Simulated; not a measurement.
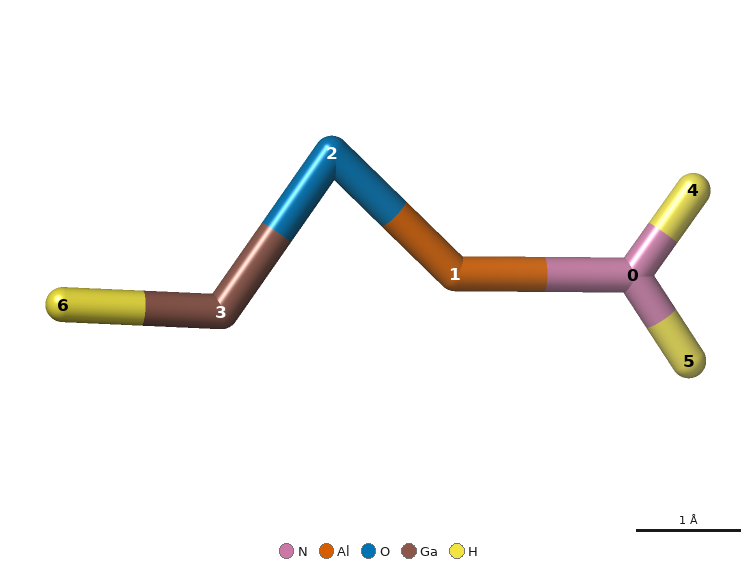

Starting geometry of the run. Atoms are numbered from 0, in the order of the input.

The calculation was set up as follows.

```yaml
crystal:
  periodic: [false, false, false]
  atoms:
    - {symbol: N, position_ang: [-1.331701, 1.325061, 0.297377]}
    - {symbol: Al, position_ang: [-0.125438, 0.089446, -0.029811]}
    - {symbol: O, position_ang: [1.218680, -0.586641, 0.774457]}
    - {symbol: Ga, position_ang: [1.294824, -1.596406, -0.804002]}
    - {symbol: H, position_ang: [-1.379766, 1.872736, 1.142281]}
    - {symbol: H, position_ang: [-2.070978, 1.583202, -0.335421]}
    - {symbol: H, position_ang: [2.394379, -2.687398, -1.044871]}
basis:
  gaussian: {orbitals: def2-SVP}
hamiltonian: {xc: {name: BLYP}}
md: {timestep: 0.5 fs, n_steps: 50, ensemble: nvt_langevin, temperature: 1000, initial_velocities: maxwell_boltzmann, friction: 0.01, seed: 147}
```

Command:

```sh
dft run in.yaml --threads 2 --pin off --events-out ev --progress --plain --max-ram 22528MiB --backend cpu
```

Result (its end):

```
mean field -62551.78056681 eV, -2298.7355367107 hartree, gradient 2.1e-5 eV, S^2 0.000000; 0 other end points of the search recorded, 0 dependent functions left out
the calculation of the forces begins
reference -62551.78091140 eV, -2298.7355493739 hartree; 31, 31 occupied and 62, 62 virtual orbitals, 1037 factors
1037 factors; their error is unknown
mean field -62551.78056681 eV, -2298.7355367107 hartree, gradient 2.0e-5 eV, S^2 0.000000; 1 other end points of the search recorded, 0 dependent functions left out
the calculation of the forces begins
reference -62551.78091140 eV, -2298.7355493739 hartree; 31, 31 occupied and 62, 62 virtual orbitals, 1037 factors
md step    50: t =    25.00 fs  T =   407.0 K  F+E_penalty+E_count = -62551.78056681 eV  E_kin = 0.368238 eV  (31 SCF iters)
Total energy: -62551.78091140 eV, -2298.7355493739 hartree
Atom 0 at    -1.283659     1.511690     0.297018 Å, force    -0.497217    -0.244172     0.070703 eV/Å
Atom 1 at    -0.080606     0.197763    -0.082960 Å, force     0.020911     0.205791     0.285967 eV/Å
Atom 2 at     1.201627    -0.686727     0.832753 Å, force    -0.407067     0.428771     0.245608 eV/Å
Atom 3 at     1.276655    -1.620426    -0.765196 Å, force     0.021926    -0.840472    -1.165520 eV/Å
Atom 4 at    -1.691091     1.615646     1.254782 Å, force     0.321478     0.047474    -0.658551 eV/Å
Atom 5 at    -1.997344     1.819042    -0.408443 Å, force     0.657691    -0.273761     0.615387 eV/Å
Atom 6 at     2.007191    -2.980906    -1.405709 Å, force    -0.117721     0.676369     0.606406 eV/Å
Dipole moment:    -0.397851     0.151970    -0.145532 e Å
```

Self-consistency was reached.

Run time: the calculation behind this (7 atoms in its input) took 78 s (wall time) on 2 threads of AMD EPYC 7R13. The host was shared, and the program was a development build.
